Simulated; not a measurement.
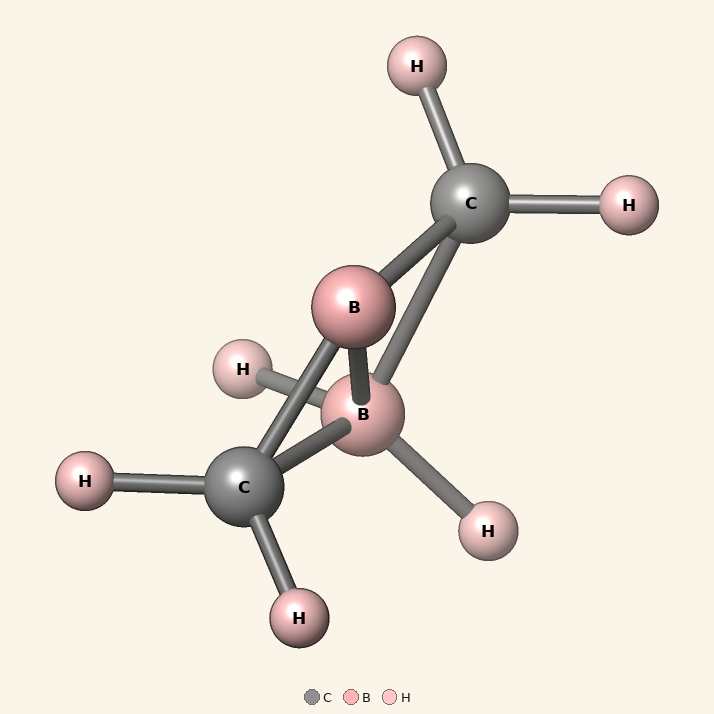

Atoms fade into the background with distance from the viewer. Computed geometry: PBE-D4/def2-SVP optimisation. No frequency run is at hand to confirm it as a minimum.

**Which symmetry elements does this geometry have?**

It has 1 C2 axis and 2 mirror planes, so the point group is C2v. The group has 4 operations. The geometry is achiral, and symmetry allows a dipole moment.

The run behind this (10 atoms in its input) took 51 s on 2 threads of Arm Neoverse V1. The host was shared, so the time is rough. The program was a development build.
